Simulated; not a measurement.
Run report: Yb8Cu8Si9, geometry relaxation (part 1 of 4)

Yb8Cu8Si9 (defect cell, 25 atoms in the cell), computed with DFT r2SCAN, scalar-relativistic, plane waves, PAW.

The run did not end well. It belongs to a series of runs on one base structure; here: Si_i, charge +0, atoms relaxed at the host's cell. Figures and captions count atoms from 1; the log counts them from 0 in places.

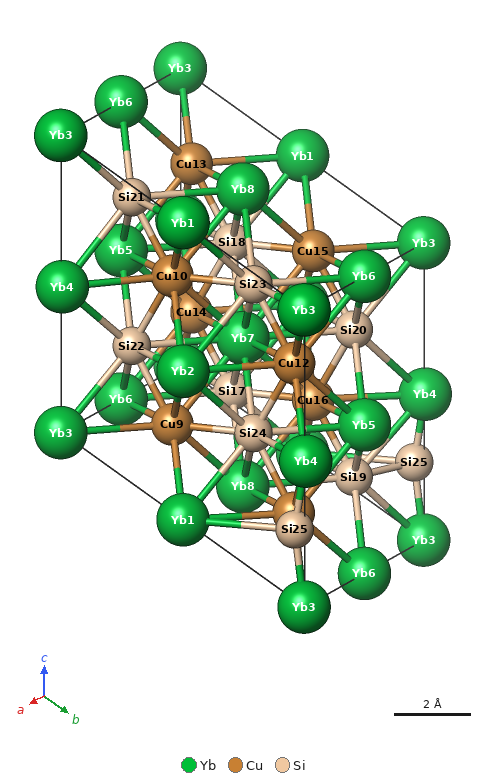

Fig. 1: The starting structure (ball-and-stick view of the cell of the calculation, seen slightly off an axis; atoms are numbered from 1 in the order of the input). An atom can appear more than once, as a periodic image.

The input:
```yaml
crystal:
  lattice:
    - [0.0, 0.0, -7.9045108019]
    - [-4.0433594925, -7.0033040615, 0.0]
    - [-4.0433594814, 7.0033040679, 0.0]
  atoms:
    - { symbol: Yb, position: [0.0, 0.5, 0.0] }
    - { symbol: Yb, position: [0.0, 0.5, 0.5] }
    - { symbol: Yb, position: [0.001247689, 0.9981445925, -0.0011276881] }
    - { symbol: Yb, position: [-0.0057638971, 1.0011394962, 0.4900727716] }
    - { symbol: Yb, position: [0.5, 0.0, 0.5] }
    - { symbol: Yb, position: [0.5, 0.0, 0.0] }
    - { symbol: Yb, position: [0.5, 0.5, 0.5] }
    - { symbol: Yb, position: [0.5, 0.5, 0.0] }
    - { symbol: Cu, position: [0.75, 0.3333333333, 0.1666666667] }
    - { symbol: Cu, position: [0.75, 0.3333333333, 0.6666666667] }
    - { symbol: Cu, position: [0.7563886142, 0.8349624162, 0.1646786413] }
    - { symbol: Cu, position: [0.75, 0.8333333333, 0.6666666667] }
    - { symbol: Cu, position: [0.25, 0.1666666667, 0.8333333333] }
    - { symbol: Cu, position: [0.25, 0.1666666667, 0.3333333333] }
    - { symbol: Cu, position: [0.25, 0.6666666667, 0.8333333333] }
    - { symbol: Cu, position: [0.25, 0.6666666667, 0.3333333333] }
    - { symbol: Si, position: [0.25, 0.3333333333, 0.1666666667] }
    - { symbol: Si, position: [0.25, 0.3333333333, 0.6666666667] }
    - { symbol: Si, position: [0.2434123486, 0.8296950215, 0.1679473861] }
    - { symbol: Si, position: [0.25, 0.8333333333, 0.6666666667] }
    - { symbol: Si, position: [0.75, 0.1666666667, 0.8333333333] }
    - { symbol: Si, position: [0.75, 0.1666666667, 0.3333333333] }
    - { symbol: Si, position: [0.75, 0.6666666667, 0.8333333333] }
    - { symbol: Si, position: [0.75, 0.6666666667, 0.3333333333] }
    - { symbol: Si, position: [-0.0056959696, 0.9557580523, 0.2339485155] }
basis:
  ecutwfc: 500
  xc_grid: 3
kpoints:
  mp_grid: { grid: [3, 3, 3], shift: [0.0, 0.0, 0.0] }
hamiltonian:
  xc: r2scan
scf:
  occupations: { method: gaussian, width: 0.05 }
output:
  forces: true
  stress: false
  eigenvalues: true
  write_density: true
  write_potential: true
  elf: true
  volumetric_format: npy
relax:
  adjacent_minimum: "off"
  f_tol: 0.03
  max_steps: 40
```

Launched with:
```bash
dft run input.yaml --threads 8 --pin off --max-ram 14336MiB --backend cpu --events-out ev --progress --plain --runs-dir out
```

Output:
```
Engine: dft, x86_64-unknown-linux-gnu
Pseudopotentials: kind: paw
Pseudopotential: Yb, paw, valence charge 24, recommended cutoff 500 eV (meta_gga), Yb.paw
Pseudopotential: Cu, paw, valence charge 19, recommended cutoff 500 eV (meta_gga), Cu.paw
Pseudopotential: Si, paw, valence charge 4, recommended cutoff 500 eV (meta_gga), Si.paw
Functional definition: r2SCAN
  parameter k0 = 0.174
  parameter k1 = 0.065
  parameter a1 = 4.9479
  exchange = r2scan_x(k0 = k0, k1 = k1, a1 = a1)
  correlation = r2scan_c
Crystal: 25 atoms, lattice volume = 447.662 Å³
Basis set: ecut = 500 eV, 11423 PW (Γ), exchange–correlation on 180×180×180 points (27 copies of the dense FFT grid, shifted against one another)
Bands: 228, of which v1, the nominal top of the filled ones, is band 190 counted from 1 (189 counted from 0)
Symmetry: 1 space group operations
Space group: P1 (ITA 1), of the structure as read, at distance tolerance 7.6e-5 Å
k-points: 14 of 27 (time reversal used)
Non-local potential: Yb, projectors of the file, l = 0: 3, l = 1: 2, l = 2: 2, l = 3: 3
Non-local potential: Cu, projectors of the file, l = 0: 3, l = 1: 2, l = 2: 3, l = 3: 1
Non-local potential: Si, projectors of the file, l = 0: 2, l = 1: 2, l = 2: 2
PAW form: soft (Blöchl's): semilocal exchange-correlation on the pseudo side does not see the compensation charge
PAW frozen core: Yb, regenerated for the run's functional (the file was generated under x = pbe(κ = 0.804, μ = 0.2195149727645171), c = pbe(β = 0.06672455060314922))
PAW frozen core: Cu, regenerated for the run's functional (the file was generated under x = pbe(κ = 0.804, μ = 0.2195149727645171), c = pbe(β = 0.06672455060314922))
PAW frozen core: Si, regenerated for the run's functional (the file was generated under x = pbe(κ = 0.804, μ = 0.2195149727645171), c = pbe(β = 0.06672455060314922))
PAW one-centre angular grid: Yb, 2702 points (default); XC on 160 Gauss nodes
PAW one-centre angular grid: Cu, 590 points (default); XC on 160 Gauss nodes
PAW one-centre angular grid: Si, 302 points (default); XC on 160 Gauss nodes
Initial density: superposition of atomic densities (neutral atoms: chi_scale 0, normalization atom), corrected by the library's trained network
Initial wavefunctions: pseudopotential atomic-orbital guess
Functional: x = r2scan, c = r2scan; τ floored in thin density (d = 2e-4 eV/Å³)
SCF iter   1: F=—  HF=-169254.759576 eV  |F-HF|=—  |Δ(HF+E_count)|=         —  Δρ=4.44e-2  dr2=7.61e0  dr2_τ=2.29e-1  ethr=1.77e-3  ⟨swp⟩=5.2  Hψ=13651  notcnv=0  defer=221
preconditioner: auto → Kerker (q_TF=auto, 2.655 Å⁻¹)  [metal: Δε(μ)=0.039 eV  Ē_g=9.806 eV  σ=0.050 eV  W_gap=0.38  n_scr=144 (ndim 8)  ℏωp=30.4 eV  f_vac=0.000  D(μ)=7.28/eV (n_scr^D=28)]
SCF iter   2: F=—  HF=-169273.646452 eV  |F-HF|=—  |Δ(HF+E_count)|=    1.89e1  Δρ=3.91e-1  dr2=7.03e2  dr2_τ=4.69e-1  ethr=1.77e-3  ⟨swp⟩=5.0  Hψ=7414  notcnv=0  defer=378  recentre
SCF iter   3: F=—  HF=-169254.869961 eV  |F-HF|=—  |Δ(HF+E_count)|=    1.88e1  Δρ=3.73e-2  dr2=6.12e0  dr2_τ=8.55e-2  ethr=1.77e-3  ⟨swp⟩=3.7  Hψ=7307  notcnv=0  defer=317
SCF iter   4: F=—  HF=-169254.471518 eV  |F-HF|=—  |Δ(HF+E_count)|=   3.98e-1  Δρ=2.98e-2  dr2=4.32e0  dr2_τ=6.47e-3  ethr=1.61e-3  ⟨swp⟩=2.0  Hψ=3802  notcnv=0  defer=402
SCF iter   5: F=—  HF=-169254.332925 eV  |F-HF|=—  |Δ(HF+E_count)|=   1.39e-1  Δρ=3.75e-2  dr2=7.31e0  dr2_τ=4.71e-3  ethr=1.14e-3  ⟨swp⟩=2.6  Hψ=3028  notcnv=0  defer=402
SCF iter   6: F=—  HF=-169254.144999 eV  |F-HF|=—  |Δ(HF+E_count)|=   1.88e-1  Δρ=1.44e-2  dr2=1.07e0  dr2_τ=2.69e-3  ethr=1.14e-3  ⟨swp⟩=2.0  Hψ=3788  notcnv=0  defer=402
SCF iter   7: F=—  HF=-169254.082173 eV  |F-HF|=—  |Δ(HF+E_count)|=   6.28e-2  Δρ=8.21e-3  dr2=3.45e-1  dr2_τ=1.59e-3  ethr=2.83e-4  ⟨swp⟩=2.6  Hψ=3460  notcnv=0  defer=402
SCF iter   8: F=—  HF=-169254.174015 eV  |F-HF|=—  |Δ(HF+E_count)|=   9.18e-2  Δρ=4.36e-2  dr2=1.01e1  dr2_τ=2.85e-3  ethr=9.08e-5  ⟨swp⟩=3.0  Hψ=5692  notcnv=0  defer=402  recentre
SCF iter   9: F=—  HF=-169254.079779 eV  |F-HF|=—  |Δ(HF+E_count)|=   9.42e-2  Δρ=1.77e-2  dr2=1.71e0  dr2_τ=1.91e-3  ethr=9.08e-5  ⟨swp⟩=2.1  Hψ=4434  notcnv=0  defer=401
SCF iter  10: F=—  HF=-169254.056300 eV  |F-HF|=—  |Δ(HF+E_count)|=   2.35e-2  Δρ=8.50e-3  dr2=3.95e-1  dr2_τ=9.73e-4  ethr=9.08e-5  ⟨swp⟩=2.0  Hψ=3494  notcnv=0  defer=401
SCF iter  11: F=—  HF=-169254.044167 eV  |F-HF|=—  |Δ(HF+E_count)|=   1.21e-2  Δρ=6.72e-3  dr2=2.56e-1  dr2_τ=5.55e-4  ethr=9.08e-5  ⟨swp⟩=2.2  Hψ=2887  notcnv=0  defer=401
SCF iter  12: F=—  HF=-169254.040242 eV  |F-HF|=—  |Δ(HF+E_count)|=   3.92e-3  Δρ=5.35e-3  dr2=1.76e-1  dr2_τ=2.60e-4  ethr=6.73e-5  ⟨swp⟩=2.0  Hψ=3262  notcnv=0  defer=401
SCF iter  13: F=—  HF=-169254.036170 eV  |F-HF|=—  |Δ(HF+E_count)|=   4.07e-3  Δρ=2.02e-3  dr2=2.58e-2  dr2_τ=2.00e-4  ethr=4.63e-5  ⟨swp⟩=1.2  Hψ=2795  notcnv=0  defer=401
SCF iter  14: F=—  HF=-169254.038612 eV  |F-HF|=—  |Δ(HF+E_count)|=   2.44e-3  Δρ=3.52e-3  dr2=7.19e-2  dr2_τ=1.16e-4  ethr=6.80e-6  ⟨swp⟩=2.0  Hψ=4185  notcnv=0  defer=401  recentre
SCF iter  15: F=—  HF=-169254.041036 eV  |F-HF|=—  |Δ(HF+E_count)|=   2.42e-3  Δρ=4.58e-3  dr2=1.07e-1  dr2_τ=1.17e-4  ethr=6.80e-6  ⟨swp⟩=2.0  Hψ=3695  notcnv=0  defer=401
SCF iter  16: F=—  HF=-169254.039823 eV  |F-HF|=—  |Δ(HF+E_count)|=   1.21e-3  Δρ=2.15e-3  dr2=2.07e-2  dr2_τ=1.20e-4  ethr=6.80e-6  ⟨swp⟩=2.0  Hψ=3340  notcnv=0  defer=401
SCF iter  17: F=—  HF=-169254.040613 eV  |F-HF|=—  |Δ(HF+E_count)|=   7.90e-4  Δρ=1.52e-3  dr2=7.70e-3  dr2_τ=1.16e-4  ethr=5.46e-6  ⟨swp⟩=1.0  Hψ=2791  notcnv=0  defer=401
SCF iter  18: F=—  HF=-169254.040873 eV  |F-HF|=—  |Δ(HF+E_count)|=   2.60e-4  Δρ=1.35e-3  dr2=7.61e-3  dr2_τ=6.88e-5  ethr=2.03e-6  ⟨swp⟩=1.0  Hψ=2791  notcnv=0  defer=401
SCF iter  19: F=—  HF=-169254.041205 eV  |F-HF|=—  |Δ(HF+E_count)|=   3.32e-4  Δρ=1.56e-3  dr2=1.39e-2  dr2_τ=3.73e-5  ethr=2.00e-6  ⟨swp⟩=2.5  Hψ=4003  notcnv=0  defer=401
SCF iter  20: F=—  HF=-169254.040943 eV  |F-HF|=—  |Δ(HF+E_count)|=   2.62e-4  Δρ=7.21e-4  dr2=2.87e-3  dr2_τ=2.76e-5  ethr=2.00e-6  ⟨swp⟩=1.4  Hψ=2854  notcnv=0  defer=401
SCF iter  21: F=—  HF=-169254.040908 eV  |F-HF|=—  |Δ(HF+E_count)|=   3.52e-5  Δρ=9.09e-4  dr2=4.57e-3  dr2_τ=2.15e-5  ethr=7.55e-7  ⟨swp⟩=2.0  Hψ=3117  notcnv=0  defer=401
SCF iter  22: F=—  HF=-169254.041439 eV  |F-HF|=—  |Δ(HF+E_count)|=   5.31e-4  Δρ=1.96e-3  dr2=2.05e-2  dr2_τ=8.61e-6  ethr=7.55e-7  ⟨swp⟩=2.0  Hψ=3439  notcnv=0  defer=401  recentre
SCF iter  23: F=—  HF=-169254.040837 eV  |F-HF|=—  |Δ(HF+E_count)|=   6.02e-4  Δρ=4.90e-4  dr2=1.52e-3  dr2_τ=7.47e-6  ethr=7.55e-7  ⟨swp⟩=2.0  Hψ=3396  notcnv=0  defer=401
SCF iter  24: F=—  HF=-169254.040912 eV  |F-HF|=—  |Δ(HF+E_count)|=   7.57e-5  Δρ=3.40e-4  dr2=7.57e-4  dr2_τ=4.47e-6  ethr=3.99e-7  ⟨swp⟩=2.5  Hψ=5028  notcnv=0  defer=401
SCF iter  25: F=—  HF=-169254.040912 eV  |F-HF|=—  |Δ(HF+E_count)|=   5.53e-8  Δρ=2.15e-4  dr2=2.84e-4  dr2_τ=2.67e-6  ethr=1.99e-7  ⟨swp⟩=1.1  Hψ=2797  notcnv=0  defer=401
SCF iter  26: F=—  HF=-169254.040938 eV  |F-HF|=—  |Δ(HF+E_count)|=   2.55e-5  Δρ=3.85e-4  dr2=9.60e-4  dr2_τ=1.61e-6  ethr=7.48e-8  ⟨swp⟩=2.0  Hψ=4375  notcnv=0  defer=401  recentre
SCF iter  27: F=—  HF=-169254.041023 eV  |F-HF|=—  |Δ(HF+E_count)|=   8.51e-5  Δρ=8.36e-4  dr2=3.58e-3  dr2_τ=1.20e-6  ethr=7.48e-8  ⟨swp⟩=2.0  Hψ=3587  notcnv=0  defer=401
SCF iter  28: F=—  HF=-169254.040969 eV  |F-HF|=—  |Δ(HF+E_count)|=   5.38e-5  Δρ=4.75e-4  dr2=1.10e-3  dr2_τ=9.13e-7  ethr=7.48e-8  ⟨swp⟩=2.0  Hψ=3591  notcnv=0  defer=401
SCF iter  29: F=—  HF=-169254.040959 eV  |F-HF|=—  |Δ(HF+E_count)|=   9.87e-6  Δρ=2.93e-4  dr2=4.07e-4  dr2_τ=6.48e-7  ethr=7.48e-8  ⟨swp⟩=2.0  Hψ=3475  notcnv=0  defer=401
SCF iter  30: F=—  HF=-169254.040965 eV  |F-HF|=—  |Δ(HF+E_count)|=   5.76e-6  Δρ=2.08e-4  dr2=2.19e-4  dr2_τ=1.23e-6  ethr=7.48e-8  ⟨swp⟩=2.0  Hψ=3434  notcnv=0  defer=401
SCF iter  31: F=—  HF=-169254.040964 eV  |F-HF|=—  |Δ(HF+E_count)|=   9.44e-7  Δρ=1.62e-4  dr2=1.43e-4  dr2_τ=4.48e-7  ethr=5.76e-8  ⟨swp⟩=1.1  Hψ=2793  notcnv=0  defer=401
SCF iter  32: F=—  HF=-169254.040956 eV  |F-HF|=—  |Δ(HF+E_count)|=   8.19e-6  Δρ=1.03e-4  dr2=5.99e-5  dr2_τ=2.49e-7  ethr=3.75e-8  ⟨swp⟩=1.0  Hψ=2791  notcnv=0  defer=401
SCF iter  33: F=—  HF=-169254.040957 eV  |F-HF|=—  |Δ(HF+E_count)|=   7.56e-7  Δρ=1.38e-4  dr2=1.25e-4  dr2_τ=1.80e-7  ethr=1.58e-8  ⟨swp⟩=2.0  Hψ=3481  notcnv=0  defer=401
SCF iter  34: F=—  HF=-169254.040952 eV  |F-HF|=—  |Δ(HF+E_count)|=   4.58e-6  Δρ=1.05e-4  dr2=6.77e-5  dr2_τ=1.27e-7  ethr=1.58e-8  ⟨swp⟩=1.1  Hψ=2792  notcnv=0  defer=401
SCF iter  35: F=—  HF=-169254.040955 eV  |F-HF|=—  |Δ(HF+E_count)|=   2.88e-6  Δρ=8.70e-5  dr2=4.44e-5  dr2_τ=8.12e-8  ethr=1.58e-8  ⟨swp⟩=2.0  Hψ=3389  notcnv=0  defer=401
SCF iter  36: F=—  HF=-169254.040956 eV  |F-HF|=—  |Δ(HF+E_count)|=   1.06e-6  Δρ=7.46e-5  dr2=3.28e-5  dr2_τ=6.68e-8  ethr=1.17e-8  ⟨swp⟩=1.1  Hψ=2792  notcnv=0  defer=401
SCF iter  37: F=—  HF=-169254.040957 eV  |F-HF|=—  |Δ(HF+E_count)|=   1.40e-6  Δρ=7.78e-5  dr2=3.28e-5  dr2_τ=5.15e-8  ethr=8.62e-9  ⟨swp⟩=1.4  Hψ=3007  notcnv=0  defer=401
SCF iter  38: F=-169254.040937 eV  HF=-169254.040958 eV  |F-HF|=2.10e-5  |Δ(HF+E_count)|=   7.52e-7  Δρ=5.72e-5  dr2=2.19e-5  dr2_τ=6.46e-8  ethr=5.92e-9  ⟨swp⟩=17.4  Hψ=37992  notcnv=0
SCF 1 converged in 38 iterations: F = -169254.040937 eV  dr2 = 2.19e-5
  greatest PAW one-centre occupation: 1.000 electrons in one spin orbital (limit 2), on the Cu atom at site 14 (counted from 0), in its partial waves of l = 0
relax step   1: F+E_penalty+E_count = -169254.04093714 eV  Δ(F+E_penalty+E_count) = +0.000e0 eV  max|allowed force component| = 1.156e1 eV/Å  Δτ_max = 0.0000 Å  (38 SCF iters, dr2 threshold 2.25e-5 eV, accepted)
Initial density: handed on by an earlier stage of this run
Initial wavefunctions: those handed on with the density
iter 1 solved again at ethr=5.75e-4 eV; its pass at ethr=3.10e-3 eV (dr2=2.19e0 eV) is discarded
```

Time and hardware: the r2SCAN relaxation behind this (25 atoms in its input) was stopped at its time limit after 32 min of wall time on 8 threads of Intel Xeon Platinum 8259CL (Skylake/Cascade Lake), with a peak memory of 5.7 GiB. The machine was shared, so the time is rough. The program was a development build.
